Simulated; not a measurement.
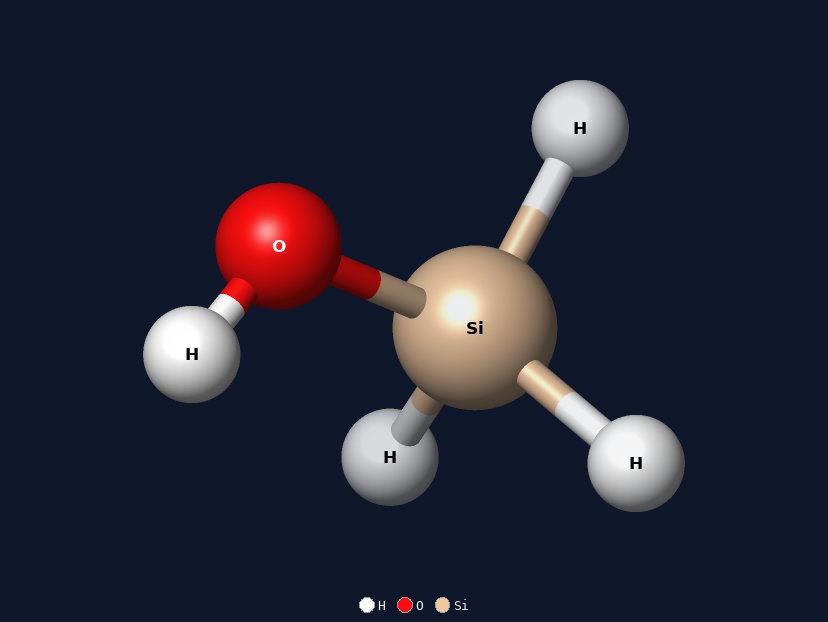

Every bond is drawn as one stick, whatever its order.

Identify the structure.

The molecule is H4OSi. This geometry has Cs symmetry. Coordination: 1 O bent; 1 Si tetrahedral.

The parts below concern this one geometry. Atoms keep their numbers from picture to picture. Computed geometry: PBE0-D4/def2-TZVP optimisation.

## Vibrations

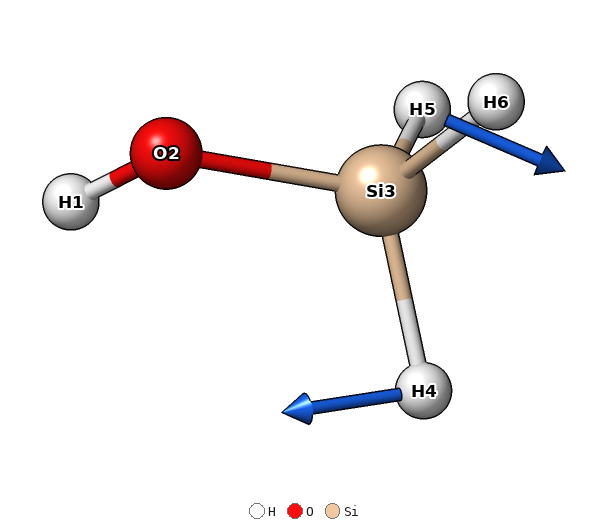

The arrows show one normal mode. Harmonic vibrations computed with RKS PBE0-D4/def2-TZVP at a stationary point of the same level.

Question: What kind of motion is it?

Answer: Mostly H–Si–O bending.

Question: At what wavenumber does it lie?

Answer: 719 cm⁻¹; it is mode 3 of 12 counted from the lowest.

## Charges

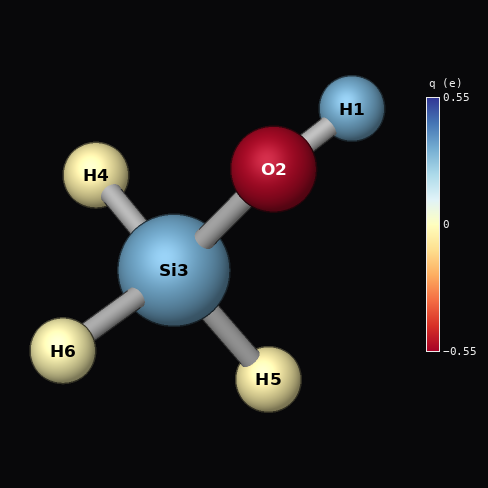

Atoms are coloured by their Mulliken charges. Method: RKS PBE0-D4/def2-TZVP.

Give the Mulliken charges atom by atom.

| atom | value (e) |
| --- | --- |
| H1 | 0.32 |
| O2 | −0.53 |
| Si3 | 0.33 |
| H4 | −0.05 |
| H5 | −0.05 |
| H6 | −0.03 |

## Dipole moment

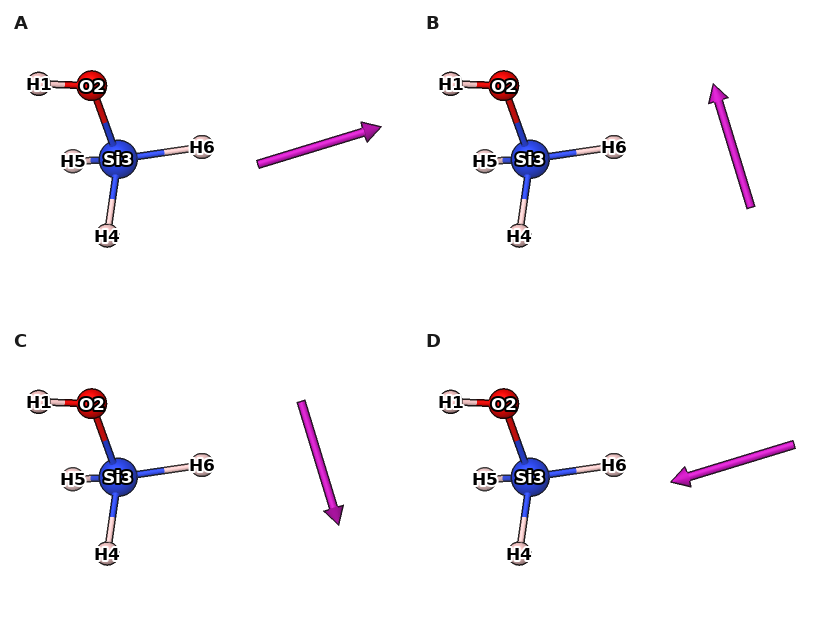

The same molecule four times, each with an arrow. Level of theory: RKS PBE0-D4/def2-TZVP.

Question: Which arrow points along the dipole moment, from the negative to the positive end?

Answer: D. The dipole moment is 1.36 D; it points from the side of H6 to the side of H1 (the outermost atoms at the two ends).

## Thermal motion

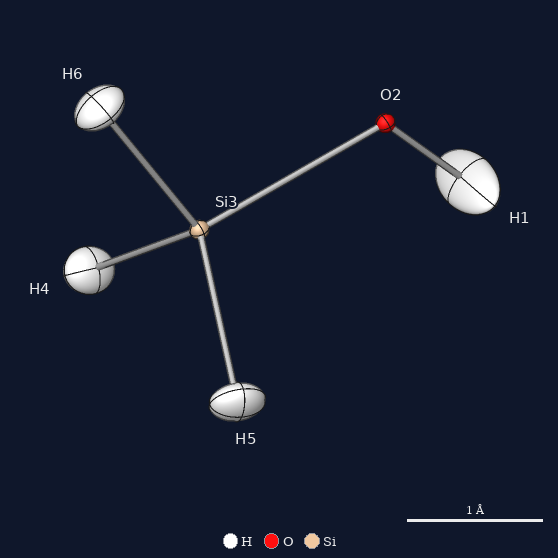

Displacement ellipsoids at the 50 % level, from the internal vibrations of the free molecule (harmonic, no overall translation or rotation; no half-axis is drawn under 0.075 Å). Vibrations computed with RKS PBE0-D4/def2-TZVP. Temperature: 100 K.

Question: Which atom has the largest mean-square displacement?

Answer: H1, with U_eq = 0.0339 Å².

Question: Does H1 move more along its bond or across it?

Answer: Across it: the root-mean-square amplitude is 0.065 Å along the bond and up to 0.280 Å across, since bending and torsion are softer than stretching.

Give the displacement parameters, one line for each set of equivalent atoms.

| atom | U_eq (Å²) | rms amplitudes (Å) |
| --- | --- | --- |
| H1 | 0.0339 | 0.065, 0.138, 0.280 |
| O2 | 0.00048 | 0.012, 0.022, 0.028 |
| Si3 | 0.00016 | 0.011, 0.011, 0.016 |
| H4, H5 | 0.0136 | 0.086, 0.116, 0.141 |
| H6 | 0.0135 | 0.085, 0.120, 0.137 |

Mulliken values depend strongly on the basis set and can even reverse the polarity of a bond.

Wall time of the runs with 6 atoms in the input: PBE0-D4/def2-TZVP relaxation, 2.7 s; PBE0-D4/def2-TZVP vibrational analysis, 8.5 s. They ran on 8 threads of Arm Neoverse V1. Launch command: `dft run in.yaml --threads 8 --pin off --events-out ev --progress --plain --max-ram 19148MiB`. Each time covers all that its run computed. The hosts were shared, and the program was a development build.
